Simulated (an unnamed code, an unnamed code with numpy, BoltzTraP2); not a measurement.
# KAgCl2 (invented, alpha-NaFeO2 type): Seebeck coefficient, 900 K against p-type doping, fitted and tested on a withheld row

System: KAgCl2 (invented, alpha-NaFeO2 type), 1 K, 1 Ag and 2 Cl in the cell, space group R-3m. Cell as run: a = 7.172, b = 7.172, c = 7.172 Å, angles 34.5, 34.5, 34.5°, 4 atoms. From the study “KAgCl2 (invented, alpha-NaFeO2 type): band edges, effective masses and transport”.

Method: DFT PBE, scalar-relativistic, plane waves, PAW (unnamed code). Settings shared by all rows: cutoff 420 eV. Semilocal functionals usually give gaps that are too small, and light masses that are too light along with them. Spin–orbit coupling is left out, which can shift and split bands of the heavier elements. The structure was built on a prototype and is not known to exist; its stability against other structures was not tested.

Boltzmann transport in rigid bands with a constant relaxation time, without phonon drag. Mean of the diagonal.

Results; the value marked ? is withheld:

```csv
p-type doping (cm⁻³),"Seebeck coefficient, 900 K (μV/K)"
1.000e17,1071.6
1.000e18,873.2
3.000e18,778.5
1.000e19,?
3.000e19,580.1
1.000e20,476.5
3.000e20,382.2
1.000e21,279.5
```

**Question.** Fit the rows given and predict the Seebeck coefficient, 900 K at p-type doping = 1.000e19 cm⁻³.

**Law.** For a non-degenerate semiconductor the Seebeck coefficient moves by (k/e) ln 10 = 198 μV/K for each decade of carriers, a straight line in log10 n. Only rows with |S| over 200 μV/K (a picked bound, near the onset of degeneracy) and past any maximum of |S| are used. In symbols, S = c0 + c1 log10 n, with Seebeck coefficient, 900 K in μV/K.

**Fit.** Least squares on 7 rows: the means are 19.2044 for log10 n and 634.514 for the value; the sums about the means are Sxx = 12.39 and Sxy = -2454.83. So c1 = Sxy/Sxx = -198.129 and c0 = 634.514 − c1 × 19.2044 = 4439.47.

```
p-type doping (cm⁻³)  log10 n  computed      fit  computed − fit
            1.000e17       17    1071.6  1071.28            0.32
            1.000e18       18     873.2   873.15            0.05
            3.000e18   18.477     778.5   778.64           -0.14
            3.000e19   19.477     580.1   580.51           -0.41
            1.000e20       20     476.5   476.89           -0.39
            3.000e20   20.477     382.2   382.38           -0.18
            1.000e21       21     279.5   278.76            0.74
```

The slope is -198 μV/K a decade, 100 % of the non-degenerate 198.

**Prediction.** At p-type doping = 1.000e19 cm⁻³, log10 n = 19, so the law predicts 675.02 μV/K. The computed value is 674.7 μV/K, 0.32 below the prediction (under 0.1 % of it). The row lies between fitted rows, so this is an interpolation. The miss is about equal to the rms residual of the fit, 0.38.

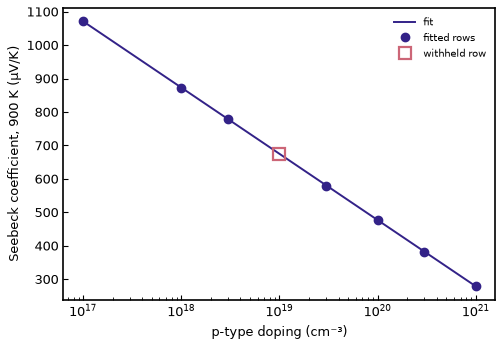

The rows, the fitted law and the withheld row.

Measured cost of this study's runs, whether or not they are used above (unnamed code, PBE, KAgCl2, 4 atoms, k-mesh 6×6×6, cutoff 420 eV), all on 2 threads of Intel Xeon Platinum 8488C (Sapphire Rapids), shared host:

| run | dense mesh | runs | wall time |
| --- | --- | --- | --- |
| SCF | – | 1 | 1.4 s |
| cell relaxation | – | 3 | 3.6 to 7.8 s each |
| SCF, dense-mesh levels and bands, from a saved state | 18×18×18 | 1 | 14 s |
| SCF and states at listed k-points, from a saved state | – | 1 | 5.4 s |

[Launcher and loader lines and one remark on files are left out of these logs.]

[Logs are printed without paths, hosts, clocks, repeated set-up lines and the standing remarks that a program may print on its own settings, such as how far it seeks lower states.]

[Hosts, paths, dates, database ids (printed as entryN), source tags and the programs' standing remarks are cut or masked in the printed files.]
